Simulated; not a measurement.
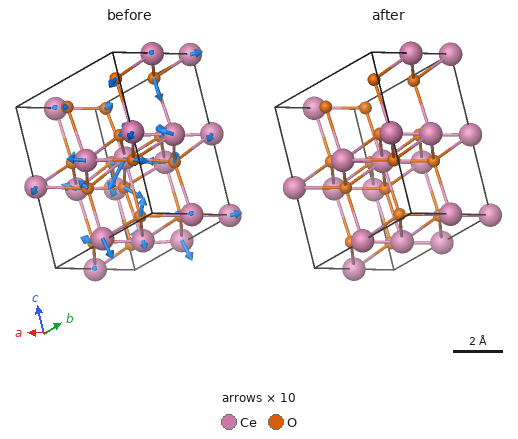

The structure of a crystal of CeO$_{2}$ (a generated structure, set up in P1) before (left) and after (right) a relaxation, at one scale. The blue arrows give the displacements, magnified 10 times.

The picture is a ball-and-stick view of the cell of the calculation, reduced to other axes, seen from a free direction. Lengths and directions refer to the drawn axes.

The calculation used DFT PBEsol+U, scalar-relativistic, plane waves, PAW.

The input:
```yaml
crystal:
  lattice:
    - [0.0, 5.4079387706, -5.4079387706]
    - [5.4079387706, 5.4079387706, 0.0]
    - [5.4079387706, 0.0, -5.4079387706]
  atoms:
    - { symbol: Ce, position: [0.4887229525, 0.5001770562, 0.0157925788] }
    - { symbol: Ce, position: [0.4950033242, 0.0003707702, 0.0068631169] }
    - { symbol: Ce, position: [0.9981348201, 0.5045411551, -0.002730833] }
    - { symbol: Ce, position: [0.9896841986, 0.0027103824, 0.0006671305] }
    - { symbol: Ce, position: [0.5028610451, 0.5022018027, 0.5185385381] }
    - { symbol: Ce, position: [0.5108414236, 0.0003808717, 0.4943737706] }
    - { symbol: Ce, position: [1.0020613262, 0.4954972984, 0.5040138124] }
    - { symbol: Ce, position: [1.0061990182, 0.005897918, 0.4939628806] }
    - { symbol: O, position: [0.3805387237, 0.3766504693, 0.3662640079] }
    - { symbol: O, position: [0.3590323503, 0.8746239539, 0.3865962549] }
    - { symbol: O, position: [0.8780777735, 0.3678059923, 0.366796634] }
    - { symbol: O, position: [0.8627525272, 0.8759318563, 0.3794804778] }
    - { symbol: O, position: [0.3651044881, 0.3844504927, 0.8745006172] }
    - { symbol: O, position: [0.3781982191, 0.8724865465, 0.8729399441] }
    - { symbol: O, position: [0.879159571, 0.3679367094, 0.8785029583] }
    - { symbol: O, position: [0.8685466397, 0.8693667371, 0.8908537447] }
    - { symbol: O, position: [0.1279901361, 0.1346452297, 0.1192110112] }
    - { symbol: O, position: [0.1187936182, 0.6308333403, 0.1165835861] }
    - { symbol: O, position: [0.6267641147, 0.1277705603, 0.1205601979] }
    - { symbol: O, position: [0.6184623735, 0.6367566561, 0.1143921591] }
    - { symbol: O, position: [0.1198020751, 0.1289842554, 0.6273164652] }
    - { symbol: O, position: [0.1217231711, 0.6298758871, 0.6177480061] }
    - { symbol: O, position: [0.6226643905, 0.1187285142, 0.6168601047] }
    - { symbol: O, position: [0.6280194335, 0.620573285, 0.6146922595] }
basis:
  ecutwfc: 420
  xc_grid: 2
kpoints:
  mp_grid: { grid: [2, 2, 2], shift: [0.0, 0.0, 0.0] }
hamiltonian:
  xc: pbesol
  hubbard: { sites: [{ species: Ce, l: f, u_eff: 4.5 }] }
scf:
  occupations: { method: gaussian, width: 0.02 }
output:
  forces: true
  stress: false
  eigenvalues: true
relax:
  adjacent_minimum: "off"
  f_tol: 0.03
  max_steps: 25
```

Command:
```bash
dft run input.yaml --threads 8 --pin off --max-ram 14336MiB --backend cpu --events-out ev --progress --plain --runs-dir out
```

**What changed between the two?**

After 2 accepted moves (4 points after the start) the energy has fallen by 0.809 eV per cell of the calculation. The largest force component goes from 1.7 to 0.013 eV/Å. The line search rejected the trial step at point 1 of the run. 1 step only repeated the SCF at the same geometry. The atom that moves furthest is Ce5 (0.17 Å roughly along [3 −1 −2]). By element the largest moves are Ce 0.17 Å, O 0.11 Å. The cell stays as it was. Some distances before and after: Ce5–O24 2.124 → 2.336 Å, Ce5–O20 2.528 → 2.338 Å, Ce1–O24 2.506 → 2.346 Å, Ce5–O9 2.502 → 2.345 Å. Bond angles that change, for instance: Ce2–O23–Ce5 102.8° → 109.6°, Ce5–O11–Ce7 102.7° → 109.3°, Ce5–O23–Ce6 115.6° → 109.5°. Within 0.06 Å the space group is P1 at the start and Fm-3m at the end; at a tighter tolerance small leftover displacements or strains of the cell lower it. Cost: 18 s on 8 threads of Intel(R) Xeon(R) 6975P-C (Granite Rapids) (shared host), peak memory 2.2 GiB.
